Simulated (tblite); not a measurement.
# Geometry relaxation, with input and output: C3H9OSi (part 1 of 2)

The run: geometry relaxation of C3H9OSi, multiplicity 2, SMILES CO[Si](C)C. Method and program: GFN2-xTB geometry optimisation, gas phase (tblite 0.8.0).

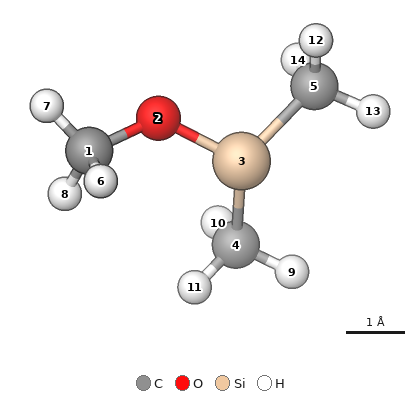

The input geometry (ball-and-stick view, seen at a tilt; atoms are numbered from 1 in the order of the input).

### Input
```
{"job": {"kind": "relax", "xc": "GFN2-xTB", "basis": "xTB"}, "charge": 0, "multiplicity": 2}
C      2.279900     0.175900     0.457400
O      1.101200    -0.590300     0.282800
Si    -0.426500    -0.040400     0.256000
C     -0.715300     1.133500    -1.207000
C     -1.563200    -1.516500     0.274900
H      2.171200     0.857900     1.322200
H      3.124300    -0.478900     0.614800
H      2.483600     0.802600    -0.429100
H     -1.741800     1.477600    -1.206300
H     -0.518000     0.598400    -2.131500
H     -0.056800     1.990900    -1.125500
H     -1.365900    -2.139300     1.149200
H     -2.627600    -1.204200     0.303300
H     -1.384100    -2.128000    -0.643900
```

The first line tells a small driver script what to run in tblite; the rest is the geometry in Å.

Run as:
```bash
OMP_NUM_THREADS=1 python <driver script> task.json out
```

### Log
```
step      E/eV     max force
  0    -456.23945    1.334
  1    -456.29895    0.519
  2    -456.31143    0.353
  3    -456.32108    0.348
  4    -456.32750    0.198
  5    -456.33047    0.126
  6    -456.33211    0.120
  7    -456.33411    0.150
  8    -456.33624    0.121
  9    -456.33809    0.102
 10    -456.33925    0.081
 11    -456.34003    0.083
 12    -456.34094    0.084
 13    -456.34244    0.135
 14    -456.34466    0.175
 15    -456.34731    0.157
 16    -456.34991    0.132
 17    -456.35243    0.120
 18    -456.35465    0.153
 19    -456.35638    0.127
 20    -456.35726    0.048
 21    -456.35748    0.029
 22    -456.35755    0.023
 23    -456.35763    0.025
 24    -456.35771    0.021
 25    -456.35776    0.016
 26    -456.35781    0.017
 27    -456.35785    0.022
 28    -456.35790    0.020
 29    -456.35794    0.016
 30    -456.35798    0.018
 31    -456.35803    0.022
 32    -456.35811    0.028
 33    -456.35826    0.039
 34    -456.35846    0.042
 35    -456.35866    0.031
 36    -456.35880    0.037
 37    -456.35889    0.034
 38    -456.35897    0.026
 39    -456.35907    0.031
 40    -456.35917    0.028
 41    -456.35927    0.036
 42    -456.35940    0.042
 43    -456.35958    0.040
 44    -456.35981    0.048
 45    -456.36005    0.042
 46    -456.36022    0.028
 47    -456.36030    0.021
 48    -456.36035    0.018
 49    -456.36040    0.018
 50    -456.36044    0.014
 51    -456.36047    0.012
 52    -456.36049    0.012
 53    -456.36051    0.010
 54    -456.36052    0.010
```

### Trajectory as extended XYZ (Å, eV, eV/Å), 34 of the 55 frames kept, from step=0 to step=54
```
14
Properties=species:S:1:pos:R:3:forces:R:3 step=0 energy=-456.23945
C     2.2799    0.1759    0.4574   -0.7290   0.4280  -0.1220
O     1.1012   -0.5903    0.2828    1.3280   0.0760   0.0970
Si   -0.4265   -0.0404    0.2560   -0.2970   0.8970   0.4630
C    -0.7153    1.1335   -1.2070   -0.0260  -0.1110   0.2040
C    -1.5632   -1.5165    0.2749   -0.5500  -0.8090  -0.4460
H     2.1712    0.8579    1.3222    0.0370  -0.3280  -0.2780
H     3.1243   -0.4789    0.6148    0.0710  -0.2970   0.0660
H     2.4836    0.8026   -0.4291   -0.1630  -0.2560   0.2040
H    -1.7418    1.4776   -1.2063   -0.0060   0.1000  -0.1610
H    -0.5180    0.5984   -2.1315    0.0180   0.1470  -0.1830
H    -0.0568    1.9909   -1.1255   -0.0240   0.0830  -0.2150
H    -1.3659   -2.1393    1.1492   -0.1380   0.0140  -0.2600
H    -2.6276   -1.2042    0.3033    0.7900  -0.2710  -0.1020
H    -1.3841   -2.1280   -0.6439   -0.3120   0.3260   0.7320
14
Properties=species:S:1:pos:R:3:forces:R:3 step=2 energy=-456.31143
C     2.2705    0.1833    0.4554    0.1210  -0.0300  -0.0010
O     1.1245   -0.5882    0.2848   -0.1040   0.0310   0.0210
Si   -0.4296   -0.0227    0.2720    0.0930   0.0370   0.3380
C    -0.7158    1.1321   -1.2034   -0.0030   0.0140   0.0240
C    -1.5714   -1.5323    0.2672    0.2220   0.1120   0.1130
H     2.1718    0.8505    1.3165    0.0060  -0.0370   0.0080
H     3.1221   -0.4836    0.6160   -0.1050  -0.0160   0.0110
H     2.4788    0.7971   -0.4256   -0.0790  -0.0160  -0.0500
H    -1.7418    1.4808   -1.2115    0.0060   0.0770  -0.1270
H    -0.5176    0.6034   -2.1359    0.0040   0.1220  -0.0320
H    -0.0581    1.9932   -1.1326   -0.0430   0.0570  -0.1810
H    -1.3704   -2.1403    1.1418   -0.0930  -0.1440  -0.0700
H    -2.6090   -1.2118    0.2999    0.1070  -0.1030  -0.0830
H    -1.3930   -2.1222   -0.6272   -0.1310  -0.1030   0.0290
14
Properties=species:S:1:pos:R:3:forces:R:3 step=3 energy=-456.32108
C     2.2725    0.1839    0.4550    0.0300  -0.0590  -0.0050
O     1.1265   -0.5869    0.2857   -0.1870   0.0240   0.0350
Si   -0.4273   -0.0177    0.2855    0.0630  -0.0030   0.1340
C    -0.7161    1.1323   -1.2021    0.0020   0.0120   0.0440
C    -1.5671   -1.5330    0.2685    0.2560   0.2000   0.1250
H     2.1721    0.8478    1.3154    0.0190   0.0270   0.0610
H     3.1181   -0.4847    0.6165   -0.0020  -0.0570   0.0110
H     2.4754    0.7954   -0.4261   -0.0380   0.0240  -0.0900
H    -1.7417    1.4837   -1.2163    0.0140   0.0560  -0.0950
H    -0.5174    0.6080   -2.1378    0.0030   0.0750   0.0230
H    -0.0596    1.9952   -1.1394   -0.0360   0.0560  -0.1420
H    -1.3741   -2.1444    1.1379   -0.0470  -0.1980   0.0480
H    -2.6014   -1.2166    0.2967   -0.0440  -0.0180  -0.0510
H    -1.3989   -2.1236   -0.6223   -0.0320  -0.1390  -0.1010
14
Properties=species:S:1:pos:R:3:forces:R:3 step=5 energy=-456.33047
C     2.2735    0.1827    0.4541   -0.0460  -0.0290   0.0010
O     1.1231   -0.5842    0.2891   -0.0710   0.0150   0.0620
Si   -0.4234   -0.0098    0.3042   -0.0490   0.0430  -0.0970
C    -0.7162    1.1334   -1.1983    0.0020   0.0510   0.0140
C    -1.5541   -1.5289    0.2735    0.0210  -0.0330   0.0330
H     2.1736    0.8457    1.3164    0.0420   0.0280   0.0260
H     3.1146   -0.4895    0.6174    0.0310  -0.0560  -0.0140
H     2.4700    0.7940   -0.4302   -0.0110  -0.0070  -0.0340
H    -1.7407    1.4893   -1.2256    0.0110   0.0220  -0.0300
H    -0.5170    0.6159   -2.1383    0.0070  -0.0150   0.0780
H    -0.0629    2.0002   -1.1531   -0.0170   0.0540  -0.0610
H    -1.3800   -2.1579    1.1360    0.0030  -0.1140   0.0530
H    -2.5936   -1.2221    0.2913   -0.0070   0.0500   0.0050
H    -1.4059   -2.1295   -0.6194    0.0850  -0.0090  -0.0370
14
Properties=species:S:1:pos:R:3:forces:R:3 step=7 energy=-456.33411
C     2.2717    0.1803    0.4541    0.0020   0.0120   0.0130
O     1.1169   -0.5819    0.2949    0.0300   0.0220   0.0600
Si   -0.4257   -0.0042    0.3052   -0.0860   0.0040  -0.0340
C    -0.7162    1.1379   -1.1963   -0.0060   0.0650  -0.0370
C    -1.5482   -1.5304    0.2775   -0.0810  -0.1250  -0.0200
H     2.1774    0.8465    1.3182    0.0480  -0.0230  -0.0420
H     3.1144   -0.4948    0.6165   -0.0500  -0.0030  -0.0360
H     2.4669    0.7923   -0.4336   -0.0220  -0.0620   0.0410
H    -1.7399    1.4932   -1.2313   -0.0230   0.0250  -0.0070
H    -0.5162    0.6175   -2.1331    0.0160  -0.0540   0.0310
H    -0.0653    2.0062   -1.1625    0.0060   0.0620  -0.0140
H    -1.3821   -2.1705    1.1383    0.0070   0.0040  -0.0330
H    -2.5902   -1.2210    0.2897    0.0730   0.0100   0.0220
H    -1.4024   -2.1318   -0.6202    0.0870   0.0640   0.0560
14
Properties=species:S:1:pos:R:3:forces:R:3 step=8 energy=-456.33624
C     2.2705    0.1788    0.4545    0.0190   0.0190   0.0160
O     1.1128   -0.5799    0.3004    0.0400   0.0270   0.0510
Si   -0.4295   -0.0009    0.3041   -0.0650  -0.0320   0.0290
C    -0.7164    1.1426   -1.1960   -0.0100   0.0510  -0.0510
C    -1.5460   -1.5341    0.2801   -0.0720  -0.0910  -0.0340
H     2.1812    0.8467    1.3185    0.0480  -0.0350  -0.0550
H     3.1133   -0.4984    0.6148   -0.0810   0.0150  -0.0410
H     2.4644    0.7898   -0.4350   -0.0240  -0.0730   0.0570
H    -1.7399    1.4964   -1.2352   -0.0410   0.0300  -0.0010
H    -0.5152    0.6170   -2.1286    0.0200  -0.0630  -0.0090
H    -0.0667    2.0119   -1.1691    0.0140   0.0570   0.0110
H    -1.3832   -2.1790    1.1393    0.0100   0.0560  -0.0630
H    -2.5869   -1.2197    0.2894    0.0700  -0.0260   0.0250
H    -1.3973   -2.1320   -0.6200    0.0730   0.0650   0.0670
14
Properties=species:S:1:pos:R:3:forces:R:3 step=10 energy=-456.33925
C     2.2688    0.1768    0.4557   -0.0050  -0.0040   0.0060
O     1.1067   -0.5754    0.3115   -0.0190   0.0140   0.0340
Si   -0.4375    0.0024    0.3042    0.0050  -0.0120   0.0650
C    -0.7171    1.1516   -1.1976   -0.0110  -0.0120  -0.0210
C    -1.5439   -1.5413    0.2828    0.0170   0.0470  -0.0250
H     2.1896    0.8461    1.3172    0.0400  -0.0010  -0.0070
H     3.1082   -0.5040    0.6105   -0.0520  -0.0120  -0.0270
H     2.4595    0.7830   -0.4353   -0.0140  -0.0310   0.0060
H    -1.7418    1.5029   -1.2414   -0.0230   0.0230  -0.0070
H    -0.5128    0.6134   -2.1223    0.0120  -0.0290  -0.0330
H    -0.0683    2.0231   -1.1785   -0.0010   0.0050   0.0350
H    -1.3841   -2.1898    1.1387    0.0230   0.0690  -0.0360
H    -2.5802   -1.2192    0.2900   -0.0180  -0.0650   0.0120
H    -1.3858   -2.1304   -0.6180    0.0440   0.0070   0.0000
14
Properties=species:S:1:pos:R:3:forces:R:3 step=11 energy=-456.34003
C     2.2682    0.1764    0.4561   -0.0190  -0.0130   0.0010
O     1.1052   -0.5740    0.3149   -0.0410   0.0030   0.0310
Si   -0.4395    0.0028    0.3058    0.0140   0.0310   0.0380
C    -0.7176    1.1535   -1.1986   -0.0090  -0.0290   0.0030
C    -1.5434   -1.5421    0.2826    0.0370   0.0720  -0.0170
H     2.1926    0.8458    1.3166    0.0350   0.0180   0.0180
H     3.1056   -0.5055    0.6087   -0.0200  -0.0350  -0.0170
H     2.4580    0.7805   -0.4351   -0.0100  -0.0070  -0.0240
H    -1.7430    1.5050   -1.2430    0.0010   0.0110  -0.0120
H    -0.5119    0.6116   -2.1217    0.0040  -0.0040  -0.0170
H    -0.0687    2.0258   -1.1796   -0.0150  -0.0240   0.0330
H    -1.3836   -2.1903    1.1375    0.0320   0.0500  -0.0070
H    -2.5789   -1.2208    0.2905   -0.0470  -0.0620   0.0000
H    -1.3819   -2.1296   -0.6174    0.0370  -0.0090  -0.0290
14
Properties=species:S:1:pos:R:3:forces:R:3 step=13 energy=-456.34244
C     2.2651    0.1743    0.4575   -0.0240  -0.0190  -0.0090
O     1.0981   -0.5698    0.3275   -0.0500  -0.0080   0.0320
Si   -0.4446    0.0079    0.3126   -0.0120   0.1270  -0.0440
C    -0.7196    1.1566   -1.2010   -0.0010  -0.0420   0.0470
C    -1.5401   -1.5401    0.2805    0.0240   0.0480   0.0000
H     2.2040    0.8463    1.3160    0.0190   0.0290   0.0400
H     3.0968   -0.5130    0.6022    0.0420  -0.0720   0.0060
H     2.4528    0.7727   -0.4362   -0.0130   0.0300  -0.0620
H    -1.7455    1.5115   -1.2484    0.0540  -0.0330  -0.0220
H    -0.5092    0.6067   -2.1209   -0.0180   0.0570   0.0390
H    -0.0711    2.0314   -1.1805   -0.0320  -0.0820   0.0160
H    -1.3796   -2.1877    1.1335    0.0600   0.0090   0.0510
H    -2.5784   -1.2302    0.2916   -0.0610  -0.0420  -0.0430
H    -1.3678   -2.1273   -0.6172    0.0130  -0.0010  -0.0520
14
Properties=species:S:1:pos:R:3:forces:R:3 step=15 energy=-456.34731
C     2.2575    0.1679    0.4602    0.0200  -0.0100  -0.0150
O     1.0774   -0.5594    0.3606   -0.0100   0.0480   0.0380
Si   -0.4589    0.0295    0.3257   -0.0750   0.1060  -0.0880
C    -0.7243    1.1616   -1.2034    0.0050  -0.0140   0.0590
C    -1.5311   -1.5334    0.2758   -0.0420  -0.0500   0.0270
H     2.2327    0.8487    1.3166   -0.0070  -0.0300  -0.0170
H     3.0784   -0.5361    0.5874    0.0530  -0.0520   0.0280
H     2.4387    0.7558   -0.4432   -0.0370   0.0250  -0.0320
H    -1.7476    1.5240   -1.2635    0.0540  -0.0900  -0.0220
H    -0.5043    0.6000   -2.1152   -0.0340   0.1000   0.0730
H    -0.0789    2.0385   -1.1819    0.0080  -0.0920  -0.0080
H    -1.3649   -2.1809    1.1279    0.0970   0.0010   0.0750
H    -2.5801   -1.2560    0.2900    0.0050  -0.0140  -0.1130
H    -1.3335   -2.1209   -0.6196   -0.0380   0.0720  -0.0050
14
Properties=species:S:1:pos:R:3:forces:R:3 step=16 energy=-456.34991
C     2.2540    0.1642    0.4612    0.0380  -0.0070  -0.0180
O     1.0659   -0.5528    0.3789    0.0060   0.0880   0.0360
Si   -0.4679    0.0432    0.3308   -0.0790   0.0130  -0.0500
C    -0.7268    1.1636   -1.2032    0.0050   0.0120   0.0380
C    -1.5270   -1.5302    0.2740   -0.0530  -0.0760   0.0380
H     2.2477    0.8493    1.3166   -0.0120  -0.0660  -0.0550
H     3.0698   -0.5496    0.5802    0.0230  -0.0140   0.0270
H     2.4304    0.7475   -0.4478   -0.0440   0.0030   0.0070
H    -1.7475    1.5284   -1.2719    0.0100  -0.0920  -0.0150
H    -0.5025    0.5988   -2.1108   -0.0260   0.0790   0.0450
H    -0.0828    2.0397   -1.1825    0.0490  -0.0510  -0.0110
H    -1.3545   -2.1768    1.1266    0.0960   0.0150   0.0560
H    -2.5815   -1.2703    0.2864    0.0420  -0.0050  -0.1250
H    -1.3164   -2.1159   -0.6213   -0.0550   0.0990   0.0260
14
Properties=species:S:1:pos:R:3:forces:R:3 step=18 energy=-456.35465
C     2.2509    0.1580    0.4615    0.0150  -0.0040  -0.0140
O     1.0483   -0.5377    0.4074   -0.0050   0.0850   0.0150
Si   -0.4847    0.0624    0.3363   -0.0250  -0.1360   0.0660
C    -0.7300    1.1669   -1.2008    0.0020   0.0410  -0.0230
C    -1.5226   -1.5281    0.2739   -0.0040  -0.0300   0.0360
H     2.2688    0.8468    1.3139    0.0050  -0.0590  -0.0540
H     3.0587   -0.5698    0.5714   -0.0390   0.0400   0.0020
H     2.4159    0.7361   -0.4543   -0.0220  -0.0270   0.0390
H    -1.7473    1.5293   -1.2849   -0.0810  -0.0360   0.0070
H    -0.5012    0.6015   -2.1027    0.0140  -0.0130  -0.0480
H    -0.0849    2.0385   -1.1832    0.0920   0.0480   0.0050
H    -1.3335   -2.1693    1.1284    0.0430   0.0280   0.0050
H    -2.5823   -1.2918    0.2736    0.0400   0.0030  -0.0680
H    -1.2949   -2.1034   -0.6232   -0.0360   0.0600   0.0310
14
Properties=species:S:1:pos:R:3:forces:R:3 step=20 energy=-456.35726
C     2.2478    0.1528    0.4613   -0.0270   0.0030   0.0030
O     1.0338   -0.5222    0.4316   -0.0050   0.0060   0.0020
Si   -0.4994    0.0716    0.3444    0.0130  -0.0340   0.0320
C    -0.7326    1.1725   -1.2006    0.0050   0.0060  -0.0220
C    -1.5186   -1.5282    0.2756    0.0160   0.0150   0.0050
H     2.2870    0.8424    1.3096    0.0200  -0.0050  -0.0030
H     3.0473   -0.5845    0.5637   -0.0390   0.0200  -0.0110
H     2.4034    0.7250   -0.4579    0.0040  -0.0060  -0.0010
H    -1.7517    1.5299   -1.2952   -0.0330  -0.0080   0.0190
H    -0.4988    0.6018   -2.0984    0.0200  -0.0150  -0.0360
H    -0.0826    2.0422   -1.1849    0.0310   0.0240   0.0160
H    -1.3162   -2.1645    1.1299   -0.0070  -0.0020   0.0050
H    -2.5803   -1.3080    0.2615    0.0050   0.0040  -0.0030
H    -1.2780   -2.0917   -0.6233   -0.0020  -0.0090  -0.0050
14
Properties=species:S:1:pos:R:3:forces:R:3 step=21 energy=-456.35748
C     2.2464    0.1520    0.4615   -0.0210   0.0080   0.0000
O     1.0311   -0.5197    0.4362   -0.0050  -0.0060   0.0030
Si   -0.5017    0.0730    0.3467    0.0080   0.0070   0.0010
C    -0.7330    1.1737   -1.2012    0.0070  -0.0020  -0.0090
C    -1.5175   -1.5279    0.2756    0.0090   0.0050   0.0010
H     2.2911    0.8419    1.3090    0.0150   0.0030   0.0040
H     3.0441   -0.5869    0.5618   -0.0270   0.0070  -0.0090
H     2.4013    0.7226   -0.4585    0.0010   0.0010  -0.0080
H    -1.7531    1.5305   -1.2968   -0.0030  -0.0130   0.0170
H    -0.4978    0.6010   -2.0983    0.0140   0.0020  -0.0150
H    -0.0821    2.0437   -1.1849    0.0090   0.0020   0.0130
H    -1.3137   -2.1636    1.1298   -0.0110  -0.0070   0.0080
H    -2.5799   -1.3111    0.2600    0.0050   0.0060   0.0000
H    -1.2742   -2.0901   -0.6234   -0.0020  -0.0110  -0.0050
14
Properties=species:S:1:pos:R:3:forces:R:3 step=23 energy=-456.35763
C     2.2448    0.1522    0.4615   -0.0010   0.0070  -0.0050
O     1.0298   -0.5191    0.4383   -0.0040  -0.0020   0.0050
Si   -0.5023    0.0740    0.3477   -0.0060   0.0150  -0.0180
C    -0.7328    1.1740   -1.2020    0.0090  -0.0060   0.0040
C    -1.5165   -1.5275    0.2755    0.0000  -0.0080   0.0010
H     2.2937    0.8419    1.3089    0.0040   0.0060   0.0030
H     3.0410   -0.5876    0.5604   -0.0070  -0.0060  -0.0050
H     2.4004    0.7216   -0.4592   -0.0080   0.0060  -0.0060
H    -1.7538    1.5301   -1.2965    0.0170  -0.0160   0.0090
H    -0.4966    0.6008   -2.0992    0.0070   0.0160   0.0010
H    -0.0815    2.0444   -1.1841   -0.0060  -0.0110   0.0060
H    -1.3133   -2.1634    1.1299   -0.0080  -0.0040   0.0040
H    -2.5793   -1.3121    0.2595    0.0070   0.0080  -0.0020
H    -1.2726   -2.0900   -0.6235   -0.0020  -0.0040   0.0030
14
Properties=species:S:1:pos:R:3:forces:R:3 step=25 energy=-456.35776
C     2.2433    0.1530    0.4611    0.0110   0.0000  -0.0020
O     1.0286   -0.5186    0.4398    0.0010   0.0090   0.0070
Si   -0.5028    0.0750    0.3472   -0.0090  -0.0090  -0.0050
C    -0.7317    1.1738   -1.2025    0.0060  -0.0060   0.0060
C    -1.5157   -1.5278    0.2758   -0.0050  -0.0050  -0.0020
H     2.2955    0.8421    1.3090   -0.0070   0.0060  -0.0050
H     3.0382   -0.5879    0.5592    0.0080  -0.0110  -0.0060
H     2.3993    0.7217   -0.4601   -0.0150   0.0060   0.0000
H    -1.7533    1.5279   -1.2950    0.0130  -0.0040  -0.0010
H    -0.4950    0.6021   -2.1003    0.0060   0.0110   0.0000
H    -0.0808    2.0441   -1.1828   -0.0080  -0.0020   0.0020
H    -1.3139   -2.1639    1.1307   -0.0060   0.0030  -0.0050
H    -2.5783   -1.3117    0.2587    0.0020   0.0060   0.0010
H    -1.2724   -2.0905   -0.6234    0.0030  -0.0030   0.0090
14
Properties=species:S:1:pos:R:3:forces:R:3 step=26 energy=-456.35781
C     2.2431    0.1532    0.4609    0.0090  -0.0030   0.0000
O     1.0281   -0.5181    0.4405    0.0030   0.0100   0.0070
Si   -0.5032    0.0752    0.3468   -0.0030  -0.0160   0.0060
C    -0.7312    1.1735   -1.2024    0.0040  -0.0050   0.0030
C    -1.5156   -1.5281    0.2760   -0.0060  -0.0010  -0.0030
H     2.2960    0.8423    1.3089   -0.0070   0.0040  -0.0070
H     3.0374   -0.5884    0.5586    0.0090  -0.0070  -0.0070
H     2.3985    0.7219   -0.4605   -0.0140   0.0050   0.0020
H    -1.7528    1.5270   -1.2946    0.0060   0.0010  -0.0050
H    -0.4943    0.6029   -2.1006    0.0080   0.0050  -0.0040
H    -0.0807    2.0440   -1.1824   -0.0050   0.0050   0.0030
H    -1.3141   -2.1641    1.1310   -0.0060   0.0040  -0.0050
H    -2.5779   -1.3114    0.2583   -0.0030   0.0040   0.0030
H    -1.2723   -2.0907   -0.6232    0.0050  -0.0060   0.0070
14
Properties=species:S:1:pos:R:3:forces:R:3 step=28 energy=-456.35790
C     2.2428    0.1534    0.4606    0.0000  -0.0030   0.0010
O     1.0269   -0.5163    0.4434    0.0060  -0.0010   0.0070
Si   -0.5046    0.0751    0.3469    0.0100  -0.0110   0.0140
C    -0.7300    1.1731   -1.2022    0.0000   0.0010  -0.0030
C    -1.5154   -1.5286    0.2760   -0.0050   0.0030  -0.0020
H     2.2975    0.8430    1.3082    0.0010  -0.0010  -0.0080
H     3.0359   -0.5902    0.5566    0.0050   0.0080  -0.0080
H     2.3955    0.7220   -0.4613   -0.0070   0.0000   0.0030
H    -1.7515    1.5256   -1.2945   -0.0070   0.0060  -0.0090
H    -0.4922    0.6046   -2.1014    0.0100  -0.0040  -0.0050
H    -0.0810    2.0443   -1.1813    0.0020   0.0100   0.0080
H    -1.3147   -2.1641    1.1312   -0.0040   0.0010   0.0030
H    -2.5773   -1.3112    0.2576   -0.0120  -0.0010   0.0000
H    -1.2708   -2.0913   -0.6224    0.0020  -0.0100  -0.0010
```

The GFN2-xTB geometry optimisation behind this (14 atoms in its input) took 0.21 s on one thread of Arm Neoverse V2. The host was shared, so the time is rough.
